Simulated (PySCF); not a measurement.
**Excited-state calculation, with input and output: C₃H₆CuNS**

- system: C₃H₆CuNS (Cu(CNMe)(SMe)), SMILES C[N+]#[C-]->[Cu][S]C
- method: TDDFT wB97X-D/def2-SVPD, vertical, gas phase, core orbitals frozen in the response (PySCF 2.14.0)

The geometry comes from this level: PBE0-D3(BJ)/def2-SVP. It belongs to a series of runs on one base structure; here: anion: Cl to SMe.

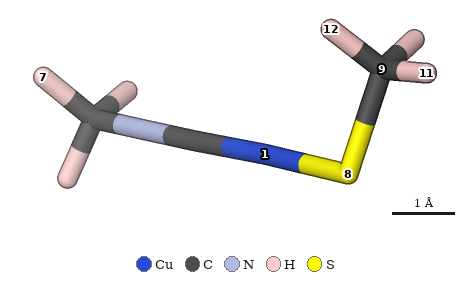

Figure 1. The structure as given in the input (stick view, seen at a tilt; atoms are numbered from 1 in the order of the input). Sticks mark near contacts.

**Results in brief**

```json
{"quantity": "outcome", "value": "converged"}
{"quantity": "total energy", "value": "−2210.931089 hartree"}
{"quantity": "HOMO", "value": "−6.93 eV"}
{"quantity": "LUMO", "value": "0.42 eV"}
{"quantity": "dipole moment", "value": "9.94 D"}
{"quantity": "mean polarisability", "value": "96.30 a.u."}
{"quantity": "lowest singlet excitation", "value": "3.50 eV"}
{"quantity": "hardware", "value": "1 CPU thread, shared host"}
{"quantity": "wall time", "value": "55 s"}
{"quantity": "peak memory", "value": "0.92 GiB"}
```

**Input file**
```
{"job": {"kind": "uv", "xc": "wB97X-D", "basis": "def2-SVPD", "ip": false, "nstates": 15}, "charge": 0, "multiplicity": 1}
Cu     0.296062    -0.605182    -0.896833
C      0.296716    -0.633230     0.941307
N      0.286282    -0.634885     2.107915
C      0.276431    -0.633613     3.513427
H      0.736433    -1.558271     3.890922
H     -0.757876    -0.573029     3.882235
H      0.843022     0.229525     3.892142
S      0.320881    -0.629458    -3.048077
C     -0.427215     0.983692    -3.471953
H     -1.453540     1.083093    -3.087451
H     -0.472505     1.057679    -4.568996
H      0.170780     1.830939    -3.103648
```

The first line tells a small driver script what to run in PySCF; the rest is the geometry in Å.

Launch command:
```bash
OMP_NUM_THREADS=1 python <driver script> task.json out
```

**Log**
```
coarse grid: 49248 points
cycle   1  E = -2210.5486018759  dE =  4.260e-01  |g| = 1.717e+00  |ddm| = 8.859e+00
cycle   2  E = -2210.0960618937  dE =  4.525e-01  |g| = 2.225e+00  |ddm| = 2.144e+01
cycle   3  E = -2210.9199723960  dE = -8.239e-01  |g| = 2.708e-01  |ddm| = 1.929e+01
cycle   4  E = -2210.9281214773  dE = -8.149e-03  |g| = 1.150e-01  |ddm| = 4.789e-01
cycle   5  E = -2210.9309618979  dE = -2.840e-03  |g| = 2.685e-02  |ddm| = 1.646e-01
cycle   6  E = -2210.9311042248  dE = -1.423e-04  |g| = 7.523e-03  |ddm| = 7.078e-02
cycle   7  E = -2210.9311183682  dE = -1.414e-05  |g| = 4.033e-03  |ddm| = 4.581e-02
cycle   8  E = -2210.9311215311  dE = -3.163e-06  |g| = 1.058e-03  |ddm| = 1.376e-02
final grid: 101632 points
cycle   9  E = -2210.9310874870  dE =  1.755e-07  |g| = 3.308e-03  |ddm| = 1.949e-02
cycle  10  E = -2210.9310813935  dE =  6.094e-06  |g| = 7.545e-03  |ddm| = 2.837e-02
cycle  11  E = -2210.9310890258  dE = -7.632e-06  |g| = 1.764e-04  |ddm| = 2.038e-02
cycle  12  E = -2210.9310890369  dE = -1.102e-08  |g| = 6.238e-05  |ddm| = 5.142e-04
cycle  13  E = -2210.9310890397  dE = -2.806e-09  |g| = 3.435e-05  |ddm| = 4.018e-04
cycle  14  E = -2210.9310890401  dE = -4.861e-10  |g| = 1.406e-05  |ddm| = 1.363e-04
```

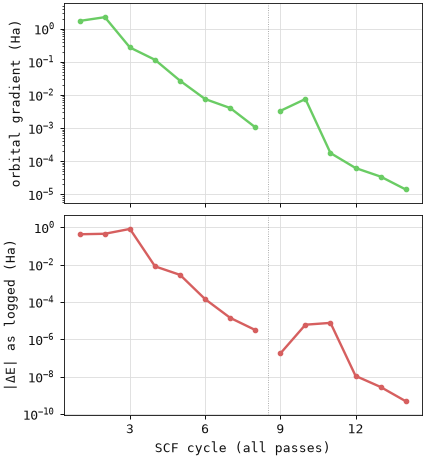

Figure 2. Convergence of the self-consistent field: orbital gradient and size of the energy change against the SCF cycle. The dotted line marks the change from a coarse to the final integration grid. The first 8 cycles use a coarse grid, the final grid takes over at cycle 9, and the field converges after 14 cycles in all.

```
converged SCF energy = -2210.9310890401

Static polarisability (au): isotropic 96.297, principal 70.169 76.273 142.450

Singlet excitations
state   eV       nm        f      main configurations
  1   3.5006    354.2   0.00006   H->L 0.92
  2   3.9934    310.5   0.12140   H->L+1 0.90
  3   4.3186    287.1   0.03445   H-1->L 0.79, H-2->L 0.13
  4   4.4147    280.8   0.02051   H-1->L+1 0.81, H-2->L+1 0.12
  5   4.9142    252.3   0.05906   H->L+3 0.68, H->L+2 0.23
  6   5.2178    237.6   0.00114   H-5->L 0.62, H-4->L+1 0.20, H-3->L 0.13
  7   5.2190    237.6   0.00041   H-4->L 0.75, H-5->L+1 0.19
  8   5.2801    234.8   0.00339   H-2->L+1 0.54, H-3->L+1 0.22, H-7->L+1 0.11
  9   5.3365    232.3   0.06966   H-2->L 0.67, H-1->L 0.10
 10   5.3801    230.4   0.00089   H->L+4 0.44, H-6->L 0.35, H-2->L+1 0.09
 11   5.4304    228.3   0.00652   H-5->L+1 0.60, H-4->L 0.21, H-3->L+1 0.15
 12   5.4367    228.1   0.01072   H-4->L+1 0.71, H-5->L 0.20
 13   5.5511    223.4   0.01469   H-3->L 0.52, H-6->L+1 0.17, H-5->L 0.11
 14   5.6460    219.6   0.00338   H-3->L+1 0.50, H-5->L+1 0.16, H-2->L+1 0.15
 15   5.7712    214.8   0.00006   H-6->L 0.51, H->L+4 0.31

Triplet excitations (Tamm-Dancoff, eV): 3.4516 3.5443 4.0735 4.2144
```

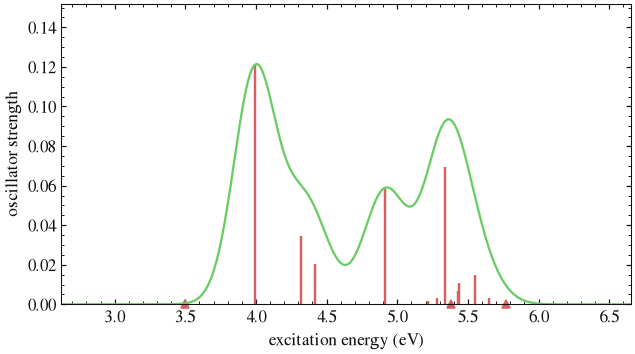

Figure 3. Computed excitations as sticks (degenerate states added up, dark ones marked on the axis), with a Gaussian envelope of 0.35 eV full width at half maximum, scaled to the tallest. Of the 15 states the lowest lies at 3.50 eV (f = 0.000); the strongest line is at 3.99 eV, or 310 nm (f = 0.121).

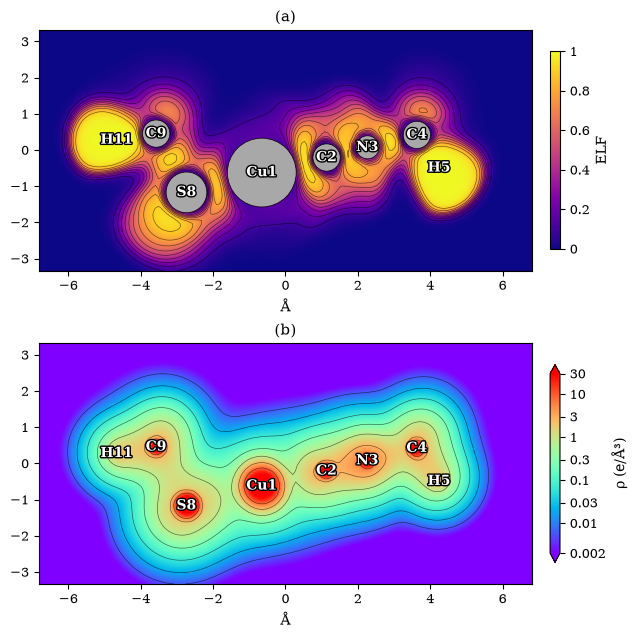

Figure 4. (a) electron localisation function; (b) electron density on the plane of atoms N3, C4 and H5. Grey discs, where drawn, cover atomic cores. The section cuts through Cu, C, N, H and S sites. Cu–S (2.15 Å): ρ is about 0.68 e/Å³ halfway; the ELF peaks at about 0.85 in the valence shell of S, 0.8 Å from its nucleus, and is about 0.55 at the midpoint.

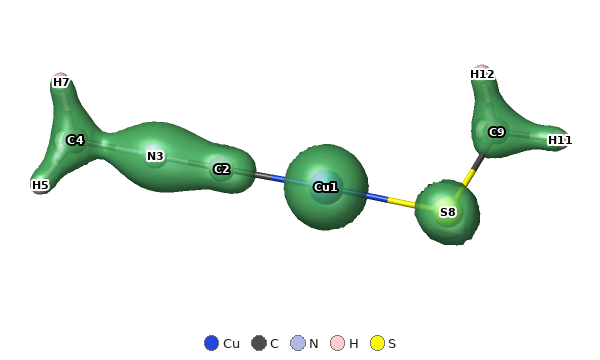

Figure 5. Isosurface of the electron density at 1.5 e/Å³ (green), seen at a tilt. At this value the surface falls into four separate pieces. It is pinched off along the C–S (1.83 Å), C–Cu (1.84 Å) and Cu–S (2.15 Å) contacts. On the grid the lowest density along these lines, outside the cores, is 3 e/Å³ (C–N, 1.17 Å), 1.2 e/Å³ (C–S, 1.83 Å), 0.84 e/Å³ (C–Cu, 1.84 Å) and 0.63 e/Å³ (Cu–S, 2.15 Å).

Hardware used: one thread of Arm Neoverse V1. The machine was shared with other jobs.
